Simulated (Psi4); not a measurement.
## Run report: SiHF, single-point calculation

SiHF, SMILES F[SiH], computed with B3LYP/6-31G*, RKS (Psi4 1.11).

The geometry comes from this level: PBE0-D4/def2-TZVP.

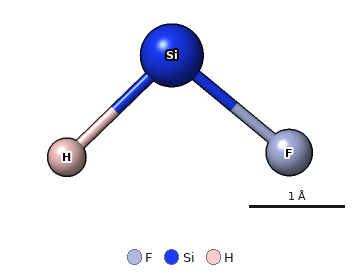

Figure 1. The input geometry (ball-and-stick view, seen on its broad side). Bond lengths as drawn: F–Si 1.61 Å and H–Si 1.54 Å.

Results in brief

| quantity | value |
| --- | --- |
| outcome | converged |
| total energy | −389.925090 hartree |
| basis functions | 34 |
| HOMO | −6.63 eV |
| LUMO | −2.65 eV |
| dipole moment | 0.85 D |
| hardware | 1 thread of Intel Xeon @ 2.90GHz (Ice Lake), 12 GiB of memory available, shared host |
| wall time | 5.1 s |
| peak memory | 0.37 GiB |

Input file (input.inp)
```
memory 1.6 GB

molecule m {
  F     -1.090200     0.024400    -0.602300
  Si     0.186800     0.629400     0.173800
  H      0.892400    -0.718600     0.415300
  units angstrom
  symmetry c1
}

set {
  basis                6-31G*
  reference            rks
  puream               true
  scf_type             cd
  dft_radial_points    99
  dft_spherical_points 590
  cholesky_tolerance   0.001
}

e = energy("b3lyp")
```

Launch command:
```bash
psi4 -n 1 input.inp input.out
```

Log
```
Psi4 1.11 release

   => Loading Basis Set <=

    Name: 6-31G*
    Role: ORBITAL
    Keyword: BASIS

         ---------------------------------------------------------
                                   SCF
                              RKS Reference
                        1 Threads,   1525 MiB Core
         ---------------------------------------------------------

  ==> Geometry <==

    Molecular point group: c1
    Full point group: Cs

    Geometry (in Angstrom), charge = 0, multiplicity = 1:

       Center              X                  Y                   Z               Mass
    ------------   -----------------  -----------------  -----------------  -----------------
         F           -0.917392321951    -0.338738130443    -0.000000000000    18.998403162730
         SI           0.575788968472     0.269122745029     0.000000000000    27.976926534650
         H            1.309933250498    -1.085251569246     0.000000000000     1.007825032230

  Running in c1 symmetry.

  Rotational constants: A =      7.46574  B =      0.55951  C =      0.52051 [cm^-1]
  Rotational constants: A = 223817.26875  B =  16773.80353  C =  15604.34832 [MHz]
  Nuclear repulsion =   48.194575348987868

  Charge       = 0
  Multiplicity = 1
  Electrons    = 24
  Nalpha       = 12
  Nbeta        = 12

  ==> Algorithm <==

  SCF Algorithm Type is CD.
  DIIS enabled.
  MOM disabled.
  Fractional occupation disabled.
  Guess Type is SAD.
  Energy threshold   = 1.00e-06
  Density threshold  = 1.00e-06
  Integral threshold = 1.00e-12

  ==> Primary Basis <==

  Basis Set: 6-31G*
    Blend: 6-31G*
    Number of shells: 16
    Number of basis functions: 34
    Number of Cartesian functions: 36
    Spherical Harmonics?: true
    Max angular momentum: 2

  ==> DFT Potential <==

   => LibXC <=

    Version 7.1.2

   => Composite Functional: B3LYP <=

    B3LYP Hyb-GGA Exchange-Correlation Functional

    Deriv               =              1
    GGA                 =           TRUE
    Meta                =          FALSE

    Exchange Hybrid     =           TRUE
    MP2 Hybrid          =          FALSE

   => Exchange Functionals <=

    0.0800   Slater exchange
    0.7200         Becke 88

   => Exact (HF) Exchange <=

    0.2000               HF

   => Correlation Functionals <=

    0.1900   Vosko, Wilk & Nusair (VWN5_RPA)
    0.8100   Lee, Yang & Parr

   => LibXC Density Thresholds  <==

    XC_HYB_GGA_XC_B3LYP:  1.00E-15

   => Molecular Quadrature <=

    Radial Scheme          =       TREUTLER
    Pruning Scheme         =           NONE
    Nuclear Scheme         =       TREUTLER

    Blocking Scheme        =         OCTREE
    BS radius alpha        =              1
    Pruning alpha          =              1
    Radial Points          =             99
    Spherical Points       =            590
    Total Points           =         168321
    Total Blocks           =           1304
    Max Points             =            256
    Max Functions          =             34
    Weights Tolerance      =       1.00E-15

  ==> Integral Setup <==

  ==> CDJK: Cholesky-decomposed J/K Matrices <==

    J tasked:                     Yes
    K tasked:                     Yes
    wK tasked:                     No
    Integrals threads:              1
    Memory [MiB]:                 991
    Algorithm:                   Core
    Integral Cache:              NONE
    Schwarz Cutoff:             1E-12
    Cholesky tolerance:      1.00E-03
    No. Cholesky vectors:         121

  Cached 100.0% of DFT collocation blocks in 0.149 [GiB].

  Minimum eigenvalue in the overlap matrix is 4.5092927102E-02.
  Reciprocal condition number of the overlap matrix is 1.4139826117E-02.
    Using symmetric orthogonalization.

  ==> Pre-Iterations <==

  SCF Guess: Superposition of Atomic Densities via on-the-fly atomic UHF (no occupation information).

   -------------------------
    Irrep   Nso     Nmo
   -------------------------
     A         34      34
   -------------------------
    Total      34      34
   -------------------------

  ==> Iterations <==

                        Total Energy        Delta E     RMS |[F,P]|

   @RKS iter SAD:  -389.46517791506216   -3.89465e+02   0.00000e+00
   @RKS iter   1:  -389.87623221564695   -4.11054e-01   1.09537e-02 DIIS/ADIIS
   @RKS iter   2:  -389.77792841802687    9.83038e-02   1.96195e-02 DIIS/ADIIS
   @RKS iter   3:  -389.92439701156462   -1.46469e-01   8.94375e-04 DIIS/ADIIS
   @RKS iter   4:  -389.92506988852097   -6.72877e-04   1.86876e-04 DIIS/ADIIS
   @RKS iter   5:  -389.92508960299881   -1.97145e-05   2.32921e-05 DIIS
   @RKS iter   6:  -389.92508985788322   -2.54884e-07   1.47995e-06 DIIS
   @RKS iter   7:  -389.92508985977065   -1.88743e-09   4.69107e-07 DIIS
  Energy and wave function converged.

  ==> Post-Iterations <==

   Electrons on quadrature grid:
      Ntotal   =   23.9999999740 ; deviation = -2.597e-08

    Orbital Energies [Eh]
    ---------------------

    Doubly Occupied:

       1A    -66.170140     2A    -24.686803     3A     -5.323910
       4A     -3.685827     5A     -3.681395     6A     -3.675997
       7A     -1.181261     8A     -0.537353     9A     -0.441842
      10A     -0.433979    11A     -0.399323    12A     -0.243522

    Virtual:

      13A     -0.097466    14A      0.006602    15A      0.098370
      16A      0.174694    17A      0.238368    18A      0.238636
      19A      0.327510    20A      0.567468    21A      0.594776
      22A      0.599197    23A      0.653536    24A      0.824655
      25A      1.032984    26A      1.260796    27A      1.279849
      28A      1.313248    29A      1.741928    30A      1.832106
      31A      1.838476    32A      1.988024    33A      2.004444
      34A      2.760929

    Final Occupation by Irrep:
              A
    DOCC [    12 ]
    NA   [    12 ]
    NB   [    12 ]

  @RKS Final Energy:  -389.92508985977065

   => Energetics <=

    Nuclear Repulsion Energy =             48.1945753489878683
    One-Electron Energy =                -637.0187351073778927
    Two-Electron Energy =                 224.5209136617758929
    DFT Exchange-Correlation Energy =     -25.6218437631565905
    Empirical Dispersion Energy =           0.0000000000000000
    VV10 Nonlocal Energy =                  0.0000000000000000
    Total Energy =                       -389.9250898597706509

Computation Completed

Properties will be evaluated at   0.000000,   0.000000,   0.000000 [a0]

Properties computed using the SCF density matrix

 Multipole Moments:

 ------------------------------------------------------------------------------------
     Multipole            Electronic (a.u.)      Nuclear  (a.u.)        Total (a.u.)
 ------------------------------------------------------------------------------------

 L = 1.  Multiply by 2.5417464519 to convert [e a0] to [Debye]
 Dipole X            :         -1.7748124            2.1060013            0.3311889
 Dipole Y            :          0.7246108           -0.6919729            0.0326379
 Dipole Z            :          0.0000000            0.0000000            0.0000000
 Magnitude           :                                                    0.3327933

 ------------------------------------------------------------------------------------

	total time  =          3 seconds =       0.05 minutes

    Psi4 run time: 0:00:03.45
```

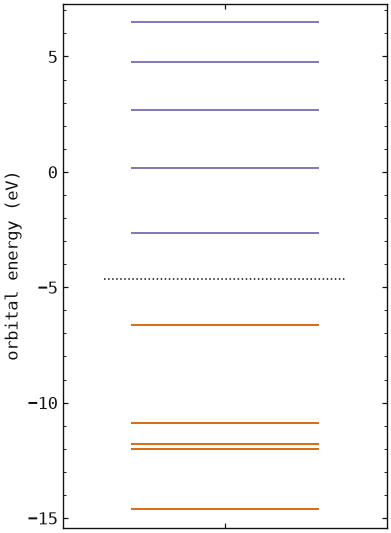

Figure 2. Orbital energies near the frontier; the dotted line parts filled from empty levels, and levels within 0.02 eV of each other stand side by side. Highest filled −6.63 eV, lowest empty −2.65 eV, 3.98 eV apart.
